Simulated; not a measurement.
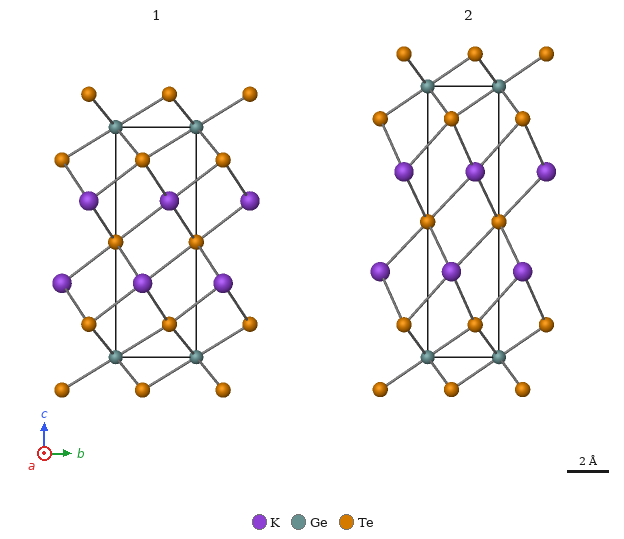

Two geometries of crystalline K₂GeTe₃ (built on the K2NaCl3-164 type type), drawn at one scale. One is the start of a relaxation, the other its converged end. A ball-and-stick model of the cell of the calculation, seen along the a axis.

Computed with DFT, PBEsol, plane waves, PAW. (plane-wave cutoff 420 eV; k-point mesh 6 × 6 × 2; occupations fermi dirac; smearing width 0.03 eV; no spin polarisation; cell and atoms relaxed; force threshold 0.01 eV/Å; at most 120 steps)

### Which geometry has the lower energy?

Structure 2 is the relaxed one. After 7 accepted moves (9 points after the start) the energy has fallen by 187 meV per atom. The largest force component goes from 0.92 to 0.0078 eV/Å. The pressure goes from −1.63 to 0.02 GPa. The SCF was repeated twice at an unchanged geometry on a basis and grid sized afresh for the cell, which shifted the energy by 1.9 meV per atom at most. The largest moves relative to the cell, 0.32 Å, are those of Te atoms. By element the largest moves are Te 0.32 Å, K 0.07 Å. Ge stays in place. Cell: a = b 4.631 → 4.094 Å (−11.6 %), c 11.455 → 13.484 Å (+17.7 %). Volume −8.0 %. Near-neighbour distances that change, for instance: Ge–Te 3.136 → 2.862 Å, K–Te 3.363 → 3.546 Å, K–Te 3.370 → 3.430 Å. Bond angles that change, for instance: K–Te–K 87.1° → 70.5°, Te–K–Te 87.1° → 70.5°, Te–K–Te 93.1° → 108.1°. The space group stays P-3m1 (No. 164). The run took 24 s on 2 threads of Intel(R) Xeon(R) 6975P-C (Granite Rapids), with other jobs on the host, peak memory 0.59 GiB.
